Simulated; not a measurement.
## Si4H9: geometry relaxation (part 1 of 2)

- system: Si4H9, multiplicity 2
- method: wB97X-V/def2-SVP, UKS

Figures and captions count atoms from 1; the log counts them from 0 in places.

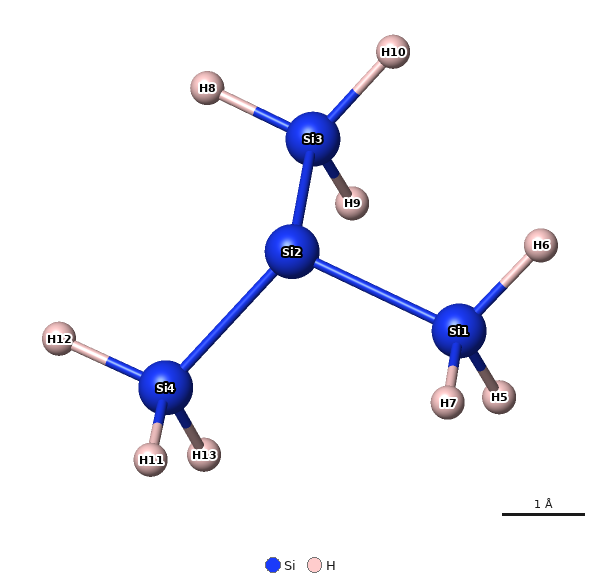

The structure as given in the input (ball-and-stick view, seen at a tilt; atoms are numbered from 1 in the order of the input). Bond lengths as drawn: H–Si 1.49 Å and Si–Si 2.34 Å.

### Input file
```yaml
crystal:
  periodic: [false, false, false]
  atoms:
    - {symbol: Si, position_ang: [-0.373100, 1.166600, -1.986100]}
    - {symbol: Si, position_ang: [-0.001900, -0.001100, 0.002500]}
    - {symbol: Si, position_ang: [2.215500, 0.293800, 0.674300]}
    - {symbol: Si, position_ang: [-1.431100, 0.812800, 1.661200]}
    - {symbol: H, position_ang: [-0.119200, 2.618800, -1.784800]}
    - {symbol: H, position_ang: [0.535400, 0.667300, -3.053500]}
    - {symbol: H, position_ang: [-1.780200, 0.986300, -2.434900]}
    - {symbol: H, position_ang: [2.471100, -0.440400, 1.942900]}
    - {symbol: H, position_ang: [2.498300, 1.738000, 0.893800]}
    - {symbol: H, position_ang: [3.142700, -0.220400, -0.369500]}
    - {symbol: H, position_ang: [-2.850200, 0.623200, 1.256500]}
    - {symbol: H, position_ang: [-1.199600, 0.090200, 2.941100]}
    - {symbol: H, position_ang: [-1.188300, 2.264000, 1.882700]}
basis:
  gaussian: {orbitals: def2-SVP}
hamiltonian: {xc: {name: wB97X-V}}
relax: {}
magnetization: {spin_polarized: true, initial_magnetization: 1}
```

Launched with:
```bash
dft run in.yaml --threads 1 --pin off --max-ram 3480MiB --events-out events.jsonl --progress --plain --runs-dir runs
```

### Log
```
The last accepted step is kept in runs//last_step.txt (removed where the run ends without a failure and the disk answers)
Functional definition: wB97X-V
  name "wB97X-V"
  parameter omega = 0.3/bohr
  parameter cx = 0.167
  parameter cx1 = 0.603
  parameter cx2 = 1.194
  parameter css0 = 0.556
  parameter css1 = -0.257
  parameter cos0 = 1.219
  parameter cos1 = -1.850
  parameter b = 6.0
  parameter c = 0.01
  exchange = spin_sum(e_x_unif_sr(omega)*poly(b97_u_x, 1 - cx, cx1, cx2)) + cx*exact_x_sr(omega) + exact_x_lr(omega)
  correlation = spin_sum(e_c_pw_same_spin*poly(b97_u_same, css0, css1))
      + integral(e_c_pw_opposite_spin*poly(b97_u_opposite, cos0, cos1)) + vv10(b, c)
1199 factors; integrals over basis functions are off by at most 2.4e-4 eV
537 factors; integrals over basis functions are off by at most 3.8e-7 eV
mean field evaluation 1: about -31639.9725 eV, gradient 7.6e0 eV
mean field evaluation 2: about -31640.6270 eV, gradient 2.4e0 eV
mean field evaluation 4: about -31640.7107 eV, gradient 2.1e-1 eV
mean field evaluation 8: about -31640.7208 eV, gradient 7.7e-3 eV
mean field -31640.72083615 eV, -1162.7750438775 hartree, gradient 3.0e-5 eV, S^2 0.753165; 0 other end points of the search recorded, 0 dependent functions left out
the calculation of the forces begins
reference -31640.72083402 eV, -1162.7750437995 hartree; 33, 32 occupied and 84, 85 virtual orbitals, 1199 factors
relax step   1: F+E_penalty+E_count = -31640.72083615 eV  Δ(F+E_penalty+E_count) = +0.000e0 eV  max|allowed force component| = 2.788e-1 eV/Å  Δτ_max = 0.0000 Å  (26 SCF iters, accepted)
these checks for a lower state are left out or cut short: starts, cluster_reference, orbital_swaps, neighbouring_geometries, increment
1199 factors; integrals over basis functions are off by at most 2.6e-4 eV
537 factors; integrals over basis functions are off by at most 3.8e-7 eV
mean field evaluation 16: about -31640.7006 eV, gradient 2.1e0 eV
mean field -31640.73080381 eV, -1162.7754101823 hartree, gradient 4.2e-5 eV, S^2 0.753398; 0 other end points of the search recorded, 0 dependent functions left out
the calculation of the forces begins
reference -31640.73080166 eV, -1162.7754101033 hartree; 33, 32 occupied and 84, 85 virtual orbitals, 1199 factors
relax step   2: F+E_penalty+E_count = -31640.73080381 eV  Δ(F+E_penalty+E_count) = -9.968e-3 eV  max|allowed force component| = 1.406e-1 eV/Å  Δτ_max = 0.0856 Å  (26 SCF iters, accepted)
these checks for a lower state are left out or cut short: starts, cluster_reference, orbital_swaps, neighbouring_geometries, increment
1199 factors; integrals over basis functions are off by at most 2.6e-4 eV
537 factors; integrals over basis functions are off by at most 3.8e-7 eV
mean field -31640.74030492 eV, -1162.7757593417 hartree, gradient 1.7e-5 eV, S^2 0.753307; 0 other end points of the search recorded, 0 dependent functions left out
the calculation of the forces begins
reference -31640.74030278 eV, -1162.7757592629 hartree; 33, 32 occupied and 84, 85 virtual orbitals, 1199 factors
relax step   3: F+E_penalty+E_count = -31640.74030492 eV  Δ(F+E_penalty+E_count) = -9.501e-3 eV  max|allowed force component| = 3.687e-2 eV/Å  Δτ_max = 0.0263 Å  (27 SCF iters, accepted)
these checks for a lower state are left out or cut short: starts, cluster_reference, orbital_swaps, neighbouring_geometries, increment
1199 factors; integrals over basis functions are off by at most 2.6e-4 eV
537 factors; integrals over basis functions are off by at most 3.8e-7 eV
mean field -31640.75320644 eV, -1162.7762334639 hartree, gradient 7.2e-5 eV, S^2 0.753385; 0 other end points of the search recorded, 0 dependent functions left out
the calculation of the forces begins
reference -31640.75320428 eV, -1162.7762333845 hartree; 33, 32 occupied and 84, 85 virtual orbitals, 1199 factors
relax step   4: F+E_penalty+E_count = -31640.75320644 eV  Δ(F+E_penalty+E_count) = -1.290e-2 eV  max|allowed force component| = 2.993e-2 eV/Å  Δτ_max = 0.1128 Å  (25 SCF iters, accepted)
these checks for a lower state are left out or cut short: starts, cluster_reference, orbital_swaps, neighbouring_geometries, increment
1199 factors; integrals over basis functions are off by at most 2.5e-4 eV
537 factors; integrals over basis functions are off by at most 3.9e-7 eV
mean field evaluation 32: about -31640.6857 eV, gradient 9.8e-2 eV
mean field -31640.69622524 eV, -1162.7741394433 hartree, gradient 2.1e-5 eV, S^2 0.753577; 0 other end points of the search recorded, 0 dependent functions left out
the calculation of the forces begins
reference -31640.69622306 eV, -1162.7741393632 hartree; 33, 32 occupied and 84, 85 virtual orbitals, 1199 factors
relax step   5: F+E_penalty+E_count = -31640.69622524 eV  Δ(F+E_penalty+E_count) = +5.698e-2 eV  max|allowed force component| = 9.142e-1 eV/Å  Δτ_max = 0.1395 Å  (28 SCF iters, rejected (line search))
these checks for a lower state are left out or cut short: starts, cluster_reference, orbital_swaps, neighbouring_geometries, increment
1199 factors; integrals over basis functions are off by at most 2.6e-4 eV
537 factors; integrals over basis functions are off by at most 3.8e-7 eV
mean field -31640.75729781 eV, -1162.7763838190 hartree, gradient 2.4e-5 eV, S^2 0.753445; 0 other end points of the search recorded, 0 dependent functions left out
the calculation of the forces begins
reference -31640.75729564 eV, -1162.7763837391 hartree; 33, 32 occupied and 84, 85 virtual orbitals, 1199 factors
relax step   6: F+E_penalty+E_count = -31640.75729781 eV  Δ(F+E_penalty+E_count) = -4.091e-3 eV  max|allowed force component| = 9.026e-3 eV/Å  Δτ_max = 0.0698 Å  (26 SCF iters, accepted)
these checks for a lower state are left out or cut short: starts, cluster_reference, orbital_swaps, neighbouring_geometries, increment
1199 factors; integrals over basis functions are off by at most 2.7e-4 eV
537 factors; integrals over basis functions are off by at most 3.8e-7 eV
mean field -31640.75857831 eV, -1162.7764308766 hartree, gradient 2.6e-5 eV, S^2 0.753508; 0 other end points of the search recorded, 0 dependent functions left out
the calculation of the forces begins
reference -31640.75857612 eV, -1162.7764307961 hartree; 33, 32 occupied and 84, 85 virtual orbitals, 1199 factors
relax step   7: F+E_penalty+E_count = -31640.75857831 eV  Δ(F+E_penalty+E_count) = -1.281e-3 eV  max|allowed force component| = 2.995e-2 eV/Å  Δτ_max = 0.0719 Å  (26 SCF iters, accepted)
these checks for a lower state are left out or cut short: starts, cluster_reference, orbital_swaps, neighbouring_geometries, increment
1199 factors; integrals over basis functions are off by at most 2.7e-4 eV
537 factors; integrals over basis functions are off by at most 3.8e-7 eV
mean field -31640.75705546 eV, -1162.7763749128 hartree, gradient 2.9e-5 eV, S^2 0.753566; 0 other end points of the search recorded, 0 dependent functions left out
the calculation of the forces begins
reference -31640.75705327 eV, -1162.7763748323 hartree; 33, 32 occupied and 84, 85 virtual orbitals, 1199 factors
relax step   8: F+E_penalty+E_count = -31640.75705546 eV  Δ(F+E_penalty+E_count) = +1.523e-3 eV  max|allowed force component| = 7.439e-2 eV/Å  Δτ_max = 0.0139 Å  (26 SCF iters, rejected (line search))
these checks for a lower state are left out or cut short: starts, cluster_reference, orbital_swaps, neighbouring_geometries, increment
1199 factors; integrals over basis functions are off by at most 2.7e-4 eV
537 factors; integrals over basis functions are off by at most 3.8e-7 eV
mean field -31640.75869990 eV, -1162.7764353447 hartree, gradient 5.7e-5 eV, S^2 0.753514; 0 other end points of the search recorded, 0 dependent functions left out
the calculation of the forces begins
reference -31640.75869771 eV, -1162.7764352642 hartree; 33, 32 occupied and 84, 85 virtual orbitals, 1199 factors
relax step   9: F+E_penalty+E_count = -31640.75869990 eV  Δ(F+E_penalty+E_count) = -1.216e-4 eV  max|allowed force component| = 1.280e-3 eV/Å  Δτ_max = 0.0026 Å  (21 SCF iters, accepted)
1199 factors; integrals over basis functions are off by at most 2.7e-4 eV
537 factors; integrals over basis functions are off by at most 3.8e-7 eV
mean field evaluation 64: about -31640.7586 eV, gradient 6.4e-2 eV
```

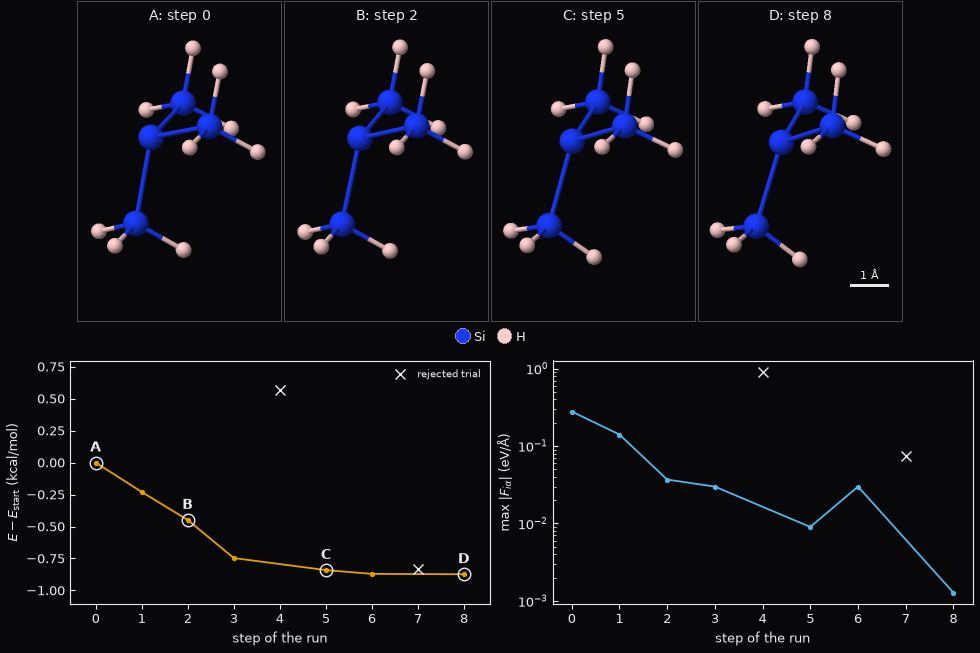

Frames of the relaxation (ball-and-stick view, seen at a tilt) above the curves, on which the letters mark them (the first geometry is step 0 here and step 1 in the log).

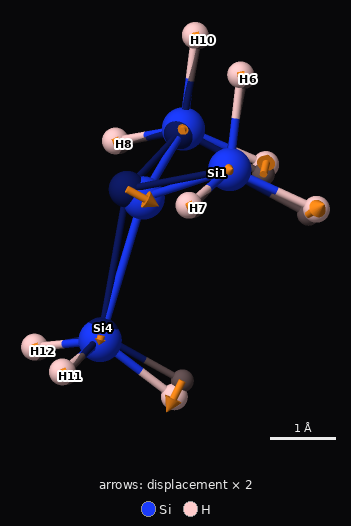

Start (faint) and end (solid) with the displacements as orange arrows, magnified 2 times (ball-and-stick view, seen at a tilt). The two geometries are laid on each other by the best rigid fit. After 8 geometry steps the energy has fallen by 0.87 kcal/mol. Largest force component: 0.28 eV/Å at the start, 0.0013 eV/Å at the end. The line search rejected the trial steps at points 4, 7 (counted from 0) and went back. The largest move after the best rigid fit is that of Si2, 0.29 Å. Largest moves by element: Si 0.29 Å, H 0.28 Å. Among the contacts that change: Si1–H5 1.488 → 1.496 Å, Si1–H6 1.488 → 1.493 Å. Among the angles that change: Si1–Si2–Si3 109.4° → 115.4°. (Atoms are counted from 1 in the order of the input.)

```
mean field -31640.75869990 eV, -1162.7764353447 hartree, gradient 5.7e-5 eV, S^2 0.753514; 1 other end points of the search recorded, 0 dependent functions left out
the calculation of the forces begins
reference -31640.75869771 eV, -1162.7764352642 hartree; 33, 32 occupied and 84, 85 virtual orbitals, 1199 factors
Total energy: -31640.75869771 eV, -1162.7764352642 hartree
Atom 0 at    -0.387006     1.201373    -2.055049 Å, force     0.000313     0.001037     0.000320 eV/Å
Atom 1 at     0.050742     0.284080     0.045435 Å, force    -0.000080    -0.000197     0.000023 eV/Å
Atom 2 at     2.291260     0.301247     0.697193 Å, force     0.000297     0.001280     0.000151 eV/Å
Atom 3 at    -1.480913     0.836299     1.717006 Å, force     0.000268     0.001266     0.000172 eV/Å
Atom 4 at    -0.179539     2.682846    -2.051962 Å, force    -0.000120    -0.000918    -0.000125 eV/Å
Atom 5 at     0.527894     0.598205    -3.068956 Å, force     0.000256    -0.000143    -0.000483 eV/Å
Atom 6 at    -1.801931     0.923277    -2.441715 Å, force    -0.000533     0.000030    -0.000169 eV/Å
Atom 7 at     2.460154    -0.505935     1.941707 Å, force     0.000068    -0.000235     0.000445 eV/Å
Atom 8 at     2.765147     1.694000     0.968287 Å, force    -0.000194    -0.000799    -0.000125 eV/Å
```

Timing: the run behind this (13 atoms in its input) took 5.2 min of wall time on one thread of Arm Neoverse V1. The host was shared, and the program was a development build.
